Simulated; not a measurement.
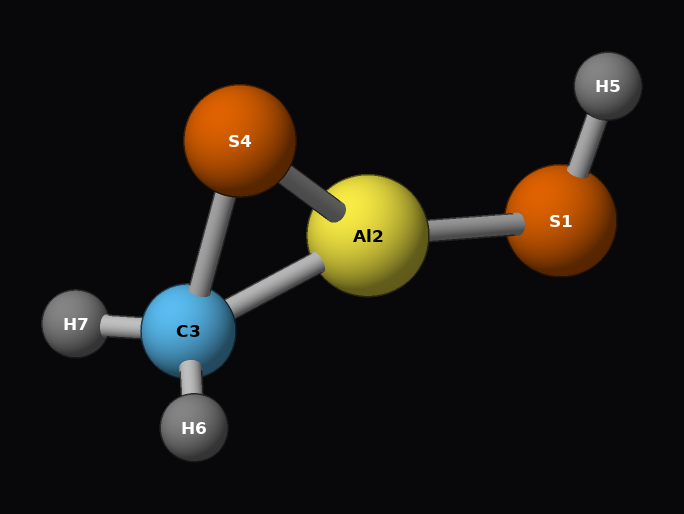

The questions are on Mulliken charges. The computed structure is the end point of a PBE0-D4/def2-TZVP optimisation. No frequency run is at hand to confirm it as a minimum. Properties computed with RKS PBE0-D4/def2-TZVP.

Give the Mulliken charges atom by atom.

| atom | value (e) |
| --- | --- |
| S1 | −0.25 |
| Al2 | 0.35 |
| C3 | −0.37 |
| S4 | −0.22 |
| H5 | 0.18 |
| H6 | 0.15 |
| H7 | 0.15 |

Mulliken values depend strongly on the basis set and can even reverse the polarity of a bond.

Run time: the PBE0-D4/def2-TZVP run behind this (7 atoms in its input) took 21 s of wall time on 2 threads of AMD EPYC 7B13. The host was shared with other jobs. The program was a development build.
